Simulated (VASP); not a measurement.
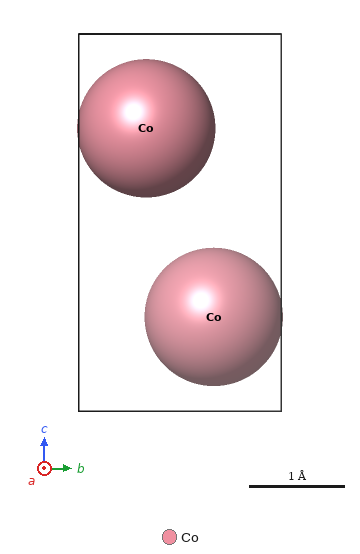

The input geometry (spheres-only view of the cell of the calculation, along the a axis).

# Run report: Co, geometry relaxation (part 1 of 2)

The run: geometry relaxation of Co (P6₃/mmc, 2 atoms in the cell). Method and program: Kohn-Sham DFT of a periodic cell, PBE with D4, VASP PAW PBE potentials, recommended, spin-polarised (VASP 6.6.1).

The structure was built on a prototype by a generator; it need not be a known phase. It belongs to a series of runs on one base structure; here: ladder = pbe-d4.

INCAR
```
SYSTEM = Co
  PREC = Accurate
  ENCUT = 600
  EDIFF = 1E-6
  ISMEAR = 1
  SIGMA = 0.1
  LREAL = .False.
  LASPH = .True.
  NELM = 120
  ALGO = Fast
  ISIF = 3
  LWAVE = .False.
  LCHARG = .False.
  ISPIN = 2
  MAGMOM = 1.8 1.8
  LORBIT = 11
  LMAXMIX = 4
  GGA = PE
  IVDW = 13
  IBRION = 2
  NSW = 60
  EDIFFG = -0.005
```

KPOINTS
```
Automatic mesh
0
Gamma
  20 20 10
  0 0 0
```

POSCAR
```
Co
1.0
    2.4600000000      0.0000000000      0.0000000000
   -1.2300000000      2.1304224900      0.0000000000
    0.0000000000      0.0000000000      3.9700000000
Co
2
Direct
    0.3333333300      0.6666666700      0.2500000000
    0.6666666700      0.3333333300      0.7500000000
```

Launch command:
```bash
cat potpaw_PBE.64/Co/POTCAR > POTCAR
mpirun -np 1 vasp_std > vasp.out
```

OSZICAR
```
N       E                     dE             d eps       ncg     rms          rms(c)
DAV:   1     0.869732799217E+02    0.86973E+02   -0.91689E+03 16184   0.178E+03
DAV:   2    -0.136994434550E+02   -0.10067E+03   -0.93342E+02 15847   0.270E+02
DAV:   3    -0.160819163237E+02   -0.23825E+01   -0.23128E+01 18829   0.592E+01
DAV:   4    -0.161174365762E+02   -0.35520E-01   -0.35511E-01 23024   0.551E+00
DAV:   5    -0.161177771597E+02   -0.34058E-03   -0.34058E-03 19225   0.504E-01    0.155E+01
RMM:   6    -0.143902532137E+02    0.17275E+01   -0.12127E+01 15840   0.503E+01    0.714E+00
RMM:   7    -0.140893714245E+02    0.30088E+00   -0.15959E+00 15840   0.205E+01    0.429E+00
RMM:   8    -0.140616665542E+02    0.27705E-01   -0.57637E-02 15884   0.193E+00    0.188E+00
RMM:   9    -0.140484591862E+02    0.13207E-01   -0.13892E-02 16580   0.932E-01    0.489E-01
RMM:  10    -0.140484853793E+02   -0.26193E-04   -0.28539E-03 15987   0.598E-01    0.101E-01
RMM:  11    -0.140485747690E+02   -0.89390E-04   -0.97637E-04 18765   0.213E-01    0.633E-02
RMM:  12    -0.140485815162E+02   -0.67472E-05   -0.86511E-05 18470   0.745E-02    0.444E-02
RMM:  13    -0.140485888058E+02   -0.72896E-05   -0.23993E-05 16646   0.625E-02    0.218E-02
RMM:  14    -0.140485843024E+02    0.45033E-05   -0.84143E-06 16254   0.343E-02    0.202E-03
RMM:  15    -0.140485845482E+02   -0.24578E-06   -0.35266E-06 12410   0.130E-02
   1 F= -.14939027E+02 E0= -.14938946E+02  d E =-.149390E+02  mag=     3.1545
       N       E                     dE             d eps       ncg     rms          rms(c)
DAV:   1    -0.142142886558E+02   -0.16570E+00   -0.17157E+00 17506   0.247E+01    0.304E+00
RMM:   2    -0.140958587376E+02    0.11843E+00   -0.58600E-01 15840   0.108E+01    0.199E+00
RMM:   3    -0.140724645837E+02    0.23394E-01   -0.70495E-02 15843   0.430E+00    0.880E-01
RMM:   4    -0.140702136103E+02    0.22510E-02   -0.24308E-03 16140   0.513E-01    0.315E-01
RMM:   5    -0.140684548124E+02    0.17588E-02   -0.87702E-04 16448   0.306E-01    0.508E-02
RMM:   6    -0.140684845238E+02   -0.29711E-04   -0.19457E-04 18405   0.105E-01    0.268E-02
RMM:   7    -0.140684924183E+02   -0.78945E-05   -0.26014E-05 17363   0.538E-02    0.124E-02
RMM:   8    -0.140684942219E+02   -0.18036E-05   -0.83083E-06 15232   0.199E-02    0.416E-03
RMM:   9    -0.140684944538E+02   -0.23195E-06   -0.91882E-07 10265   0.959E-03
   2 F= -.14937788E+02 E0= -.14937735E+02  d E =0.123932E-02  mag=     3.1766
       N       E                     dE             d eps       ncg     rms          rms(c)
DAV:   1    -0.141060191589E+02   -0.37525E-01   -0.52774E-01 16414   0.135E+01    0.173E+00
RMM:   2    -0.140684366755E+02    0.37582E-01   -0.18556E-01 15840   0.612E+00    0.114E+00
RMM:   3    -0.140611421891E+02    0.72945E-02   -0.23421E-02 15844   0.248E+00    0.494E-01
RMM:   4    -0.140604570604E+02    0.68513E-03   -0.74394E-04 16171   0.294E-01    0.167E-01
RMM:   5    -0.140599401970E+02    0.51686E-03   -0.27815E-04 16492   0.159E-01    0.287E-02
RMM:   6    -0.140599453035E+02   -0.51065E-05   -0.63393E-05 17130   0.954E-02    0.151E-02
RMM:   7    -0.140599471883E+02   -0.18849E-05   -0.20726E-05 16541   0.301E-02    0.631E-03
RMM:   8    -0.140599471751E+02    0.13217E-07   -0.19599E-06 10820   0.127E-02
   3 F= -.14941018E+02 E0= -.14940958E+02  d E =-.199057E-02  mag=     3.1643
```

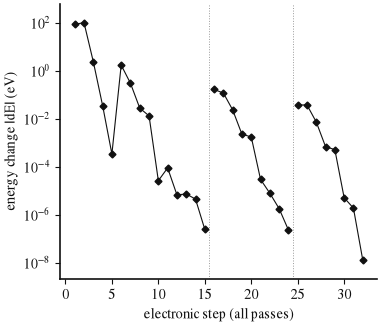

Convergence of the self-consistent field: energy change |dE| against the electronic step. Each stretch between dotted lines is the SCF of one geometry step of a relaxation. The 3 ionic steps take 8 to 15 electronic steps each. The density is held fixed in the first few steps, and dE rises again when its update begins.

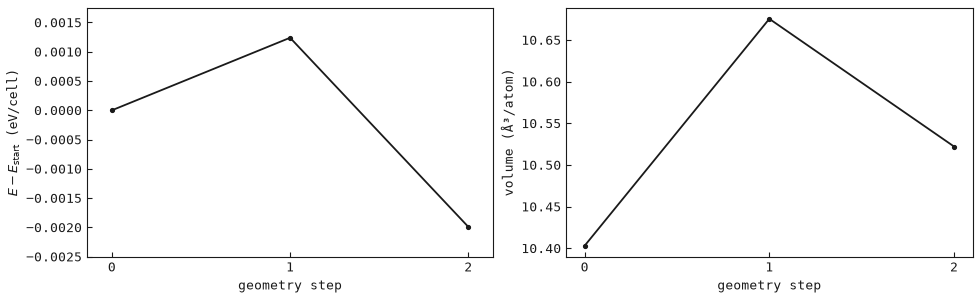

Progress of the relaxation, step by step (steps are counted from 0). No atom moves by more than 0.005 Å relative to the cell. The energy falls by 2.0 meV per cell of the calculation in 2 geometry steps. All forces vanish by symmetry, so only the cell relaxes.

Parts of OUTCAR
```
SYSTEM = Co
   PREC = Accurate
   ENCUT = 600
   EDIFF = 1E-6
   ISMEAR = 1
   LREAL = .False.
   LASPH = .True.
   NELM = 120
   ISIF = 3
   ISPIN = 2
   LORBIT = 11
   GGA = PE
   IVDW = 13
   IBRION = 2
   NSW = 60
   EDIFFG = -0.005

 ion  position               nearest neighbor table
   1  0.333  0.667  0.250-   2 2.44   2 2.44   2 2.44   2 2.44   2 2.44   2 2.44
   2  0.667  0.333  0.750-   1 2.44   1 2.44   1 2.44   1 2.44   1 2.44   1 2.44

  LATTYP: Found a hexagonal cell.
 ALAT       =     2.4600000000
 C/A-ratio  =     1.6138211382

  Lattice vectors:

 A1 = (   2.4600000000,   0.0000000000,   0.0000000000)
 A2 = (  -1.2300000000,   2.1304224900,   0.0000000000)
 A3 = (   0.0000000000,   0.0000000000,   3.9700000000)

Analysis of symmetry for initial positions (statically):
=====================================================================
 Subroutine PRICEL returns:
 Original cell was already a primitive cell.

 Routine SETGRP: Setting up the symmetry group for a
 hexagonal supercell.

 Subroutine GETGRP returns: Found 24 space group operations
 (whereof 12 operations were pure point group operations)
 out of a pool of 24 trial point group operations.

The static configuration has the point symmetry D_3d.
 The point group associated with its full space group is D_6h.

Analysis of symmetry for dynamics (positions and initial velocities):
=====================================================================
 Subroutine PRICEL returns:
 Original cell was already a primitive cell.

 Routine SETGRP: Setting up the symmetry group for a
 hexagonal supercell.

 Subroutine GETGRP returns: Found 24 space group operations
 (whereof 12 operations were pure point group operations)
 out of a pool of 24 trial point group operations.

The dynamic configuration has the point symmetry D_3d.
 The point group associated with its full space group is D_6h.

Analysis of structural, dynamic, and magnetic symmetry:
=====================================================================
 Subroutine PRICEL returns:
 Original cell was already a primitive cell.

 Routine SETGRP: Setting up the symmetry group for a
 hexagonal supercell.

 Subroutine GETGRP returns: Found 24 space group operations
 (whereof 12 operations were pure point group operations)
 out of a pool of 24 trial point group operations.

The overall configuration has the point symmetry D_3d.
 The point group associated with its full space group is D_6h.

 Subroutine INISYM returns: Found 24 space group operations
 (whereof 12 operations are pure point group operations),
 and found     1 'primitive' translations

----------------------------------------------------------------------------------------

                                     Primitive cell

  volume of cell :      20.8061

  direct lattice vectors                    reciprocal lattice vectors
     2.460000000  0.000000000  0.000000000     0.406504065  0.234695232  0.000000000
    -1.230000000  2.130422490  0.000000000     0.000000000  0.469390463  0.000000000
     0.000000000  0.000000000  3.970000000     0.000000000  0.000000000  0.251889169

  length of vectors
     2.460000000  2.459999997  3.970000000     0.469390463  0.469390463  0.251889169

  position of ions in fractional coordinates (direct lattice)
     0.333333330  0.666666670  0.250000000
     0.666666670  0.333333330  0.750000000

  ion indices of the primitive-cell ions
   primitive index   ion index
                 1           1
                 2           2

----------------------------------------------------------------------------------------

 KPOINTS: Automatic mesh

Automatic generation of k-mesh.
 Grid dimensions read from file:
 generate k-points for:   20   20   10

 Generating k-lattice:

  Cartesian coordinates                     Fractional coordinates (reciprocal lattice)
     0.020325203  0.011734762  0.000000000     0.050000000  0.000000000  0.000000000
     0.000000000  0.023469523  0.000000000     0.000000000  0.050000000  0.000000000
     0.000000000  0.000000000  0.025188917     0.000000000  0.000000000  0.100000000

  Length of vectors
     0.023469523  0.023469523  0.025188917

  Shift w.r.t. Gamma in fractional coordinates (k-lattice)
     0.000000000  0.000000000  0.000000000

 Subroutine IBZKPT returns following result:
 ===========================================

 Found    264 irreducible k-points:

 Following reciprocal coordinates:
            Coordinates               Weight
  0.000000  0.000000  0.000000      1.000000
  0.050000 -0.000000  0.000000      6.000000
  0.100000  0.000000  0.000000      6.000000
  0.150000  0.000000  0.000000      6.000000
  0.200000  0.000000  0.000000      6.000000
  0.250000 -0.000000  0.000000      6.000000
  0.300000  0.000000  0.000000      6.000000
  0.350000 -0.000000  0.000000      6.000000
  0.400000 -0.000000  0.000000      6.000000
  0.450000 -0.000000  0.000000      6.000000
  0.500000 -0.000000  0.000000      3.000000
  0.050000  0.050000  0.000000      6.000000
  0.100000  0.050000  0.000000     12.000000
  0.150000  0.050000  0.000000     12.000000
  0.200000  0.050000  0.000000     12.000000
  0.250000  0.050000  0.000000     12.000000
  0.300000  0.050000  0.000000     12.000000
  0.350000  0.050000  0.000000     12.000000
  0.400000  0.050000  0.000000     12.000000
  0.450000  0.050000  0.000000     12.000000
  0.100000  0.100000  0.000000      6.000000
  0.150000  0.100000  0.000000     12.000000
  0.200000  0.100000  0.000000     12.000000
  0.250000  0.100000  0.000000     12.000000
 [... further k-points ...]
   k-points           NKPTS =    264   k-points in BZ     NKDIM =    264   number of bands    NBANDS=     15
   number of dos      NEDOS =    301   number of ions     NIONS =      2
   total plane-waves  NPLWV =  12800
   dimension x,y,z NGX =    20 NGY =   20 NGZ =   32
   dimension x,y,z NGXF=    40 NGYF=   40 NGZF=   64
   ions per type =               2
   NGX,Y,Z   is equivalent  to a cutoff of  13.52, 13.52, 13.40 a.u.
   NGXF,Y,Z  is equivalent  to a cutoff of  27.03, 27.03, 26.80 a.u.
 SYSTEM =  Co
   PREC   = accura    normal or accurate (medium, high low for compatibility)
   ISTART =      0    job   : 0-new  1-cont  2-samecut
   ICHARG =      2    charge: 1-file 2-atom 10-const
   ISPIN  =      2    spin polarized calculation?
   LNONCOLLINEAR =      F non collinear calculations
   LSORBIT =      F    spin-orbit coupling
   LASPH  =      T    aspherical Exc in radial PAW
   ENCUT  =  600.0 eV  44.10 Ry    6.64 a.u.   4.91  4.91  7.93*2*pi/ulx,y,z
   NELM   =    120;   NELMIN=  2; NELMDL= -5     # of ELM steps
   EDIFF  = 0.1E-05   stopping-criterion for ELM
   LREAL  =      F    real-space projection
   EDIFFG = -.5E-02   stopping-criterion for IOM
   NSW    =     60    number of steps for IOM
   IBRION =      2    ionic relax: 0-MD 1-quasi-New 2-CG
   NFREE  =      1    steps in history (QN), initial steepest desc. (CG)
   ISIF   =      3    stress and relaxation
   ISYM   =      2    0-nonsym 1-usesym 2-fastsym
   POTIM  = 0.5000    time-step for ionic-motion
   TEBEG  =    0.0;   TEEND  =   0.0 temperature during run
   PSTRESS=    0.0 pullay stress
   NELECT =      18.0000    total number of electrons
   NUPDOWN=      -1.0000    fix difference up-down
   EMIN   =  10.00;   EMAX   =-10.00  energy-range for DOS
   EFERMI =   0.00;   METHOD = LEGACY
   ISMEAR =     1;   SIGMA  =   0.10  broadening in eV -4-tet -1-fermi 0-gaus
   EFERMI_NEDOS =   21; number of points for ismear=-14 and -15
   IALGO  =     68    algorithm
   IMIX   =      4    mixing-type and parameters
     AMIX     =   0.40;   BMIX     =  1.00
     AMIX_MAG =   1.60;   BMIX_MAG =  1.00
  volume/ion in A,a.u.               =      10.40        70.20
  Fermi-wavevector in a.u.,A,eV,Ry     =   1.559918  2.947818 33.107674  2.433345
  Thomas-Fermi vector in A             =   2.663206
   LORBIT       =     11    0 simple, 1 ext, 2 COOP (PROOUT), +10 PAW based schemes
   GGA     = PE    functional components
   LHFCALC =     F    Hartree Fock is set to
   AEXX    =    0.0000 exact exchange contribution
   IVDW    =    13    specifies the selected vdW correction
   VDW_S6         =  1.00000000  s6, scaling of the dipole-dipole dispersion
   VDW_S8         =  0.95948085  s8, scaling of the dipole-quadrupole dispersion
   VDW_A1         =  0.38574991  a1, scaling of the critical radii
   VDW_A2         =  4.80688534  a2, offset of the critical radii
   VDW_S9         =  1.00000000  s9, scaling of the three-body dispersion
   VDW_RADIUS     = 31.75063494  two-body interaction cutoff (in Angstroms)
   VDW_CNRADIUS   = 15.87531747  CN, coordination number cutoff (in Angstroms)
   LEPSILON=     F    determine dielectric tensor
   LRPA    =     F    only Hartree local field effects (RPA)
 conjugate gradient relaxation of ions
 spin polarized calculation
 RMM-DIIS sequential band-by-band and
 Methfessel and Paxton  Order N= 1 SIGMA  =   0.10
  energy-cutoff  :      600.00
  volume of cell :       20.81
 maximum number of plane-waves:       711
 NGX is ok and might be reduce to    20
   NGX =  9   NGY =  9   NGZ = 15

--------------------------------------- Ionic step        1  -------------------------------------------

 number of electron      18.0000000 magnetization       3.1544246

 Free energy of the ion-electron system (eV)
  ---------------------------------------------------
  ext. energy  EPLUGINS =         0.00000000
  ---------------------------------------------------
  free energy    TOTEN  =       -14.04858455 eV

  energy without entropy =      -14.04834086  energy(sigma->0) =      -14.04850332

------------------------ aborting loop because EDIFF is reached ----------------------------------------

  DFT-D4 for vdW energy calculation

  Edisp (eV):   -0.89044
```

Cost: the PBE+D4 cell relaxation behind this (2 atoms in its input) took 2.6 min (wall time) on one MPI rank of Intel Xeon 6975P-C (Granite Rapids). The host was shared with other jobs, which can slow a run.
